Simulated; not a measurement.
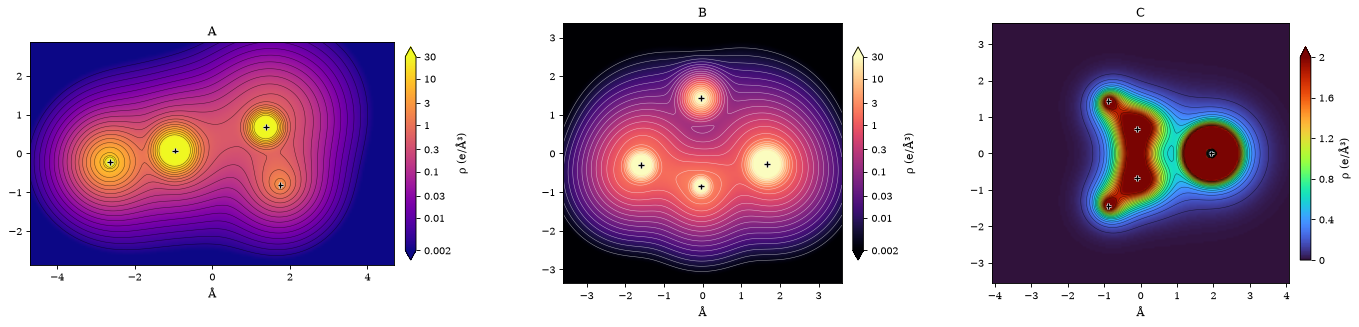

The total electron density of 3 systems, each on a plane through atoms (crosses mark nuclei in the plane).

Computed with isolated molecule in a Gaussian basis; Kohn-Sham density functional theory, functional PBE0.

System 1: CLiSSe (doublet), the molecular plane. Geometry: B3LYP/6-31G*.

```yaml
atoms:
  - { symbol: C, position_ang: [-0.5855, 0.6893, 0.9889] }
  - { symbol: Li, position_ang: [0.6451, -0.6956, -0.3443] }
  - { symbol: S, position_ang: [-0.6829, -0.8486, 1.5601] }
  - { symbol: Se, position_ang: [0.1571, 1.6724, -0.3320] }
```

System 2: GaH2OSi (SMILES [O-][Ga+][SiH2-]) (charge −1), the plane of atoms Ga1, Si3 and H5. Geometry: B3LYP-D3(BJ)/def2-SVPD.

```json
{"atom": "Ga", "x (Å)": "0.2183", "y (Å)": "1.1788", "z (Å)": "-0.2165"}
{"atom": "O", "x (Å)": "1.5845", "y (Å)": "2.0984", "z (Å)": "0.2126"}
{"atom": "Si", "x (Å)": "-1.6893", "y (Å)": "-0.2639", "z (Å)": "-0.6009"}
{"atom": "H", "x (Å)": "-1.2112", "y (Å)": "-0.5023", "z (Å)": "-2.0466"}
{"atom": "H", "x (Å)": "-2.5423", "y (Å)": "0.9684", "z (Å)": "-0.9602"}
```

System 3: C2H2Sn (SMILES [CH]1=[Sn]=[CH]1), the molecular plane. Geometry: PBE0-D3(BJ)/def2-SVP; core potentials replace the inner electrons of Sn.

```xyz
5

C    -3.6673   -0.0603   -1.2894
C    -3.9190    1.2504   -1.2945
Sn   -4.0512    0.5533    0.7306
H    -3.4236   -0.7956   -2.0664
H    -3.9640    2.0180   -2.0772
```

Question: Match each panel to its system.

Answer: Panel A is system 2, GaH2OSi: the plane holds Ga, O, Si and H. Ga–O (1.70 Å): ρ at the midpoint is about 1.1 e/Å³. Panel B is system 1, CLiSSe: the plane holds C, Li, S and Se. C–S (1.64 Å): the density is about 1.6 e/Å³ at the midpoint. Panel C is system 3, C2H2Sn: the plane holds C, Sn and H. C–C (1.33 Å): the density is about 2.3 e/Å³ at the midpoint.

Cost: 3 timed runs behind this (inputs of 4 to 5 atoms) needed 9 to 28 s of wall time each, on one thread of Intel Xeon at 2.5 GHz (Skylake/Cascade Lake). Launch command: `dft run input.yaml --threads 1 --pin off --max-ram 2610MiB --events-out events.jsonl --progress --plain --runs-dir runs`. The hosts were shared, and the program was a development build.
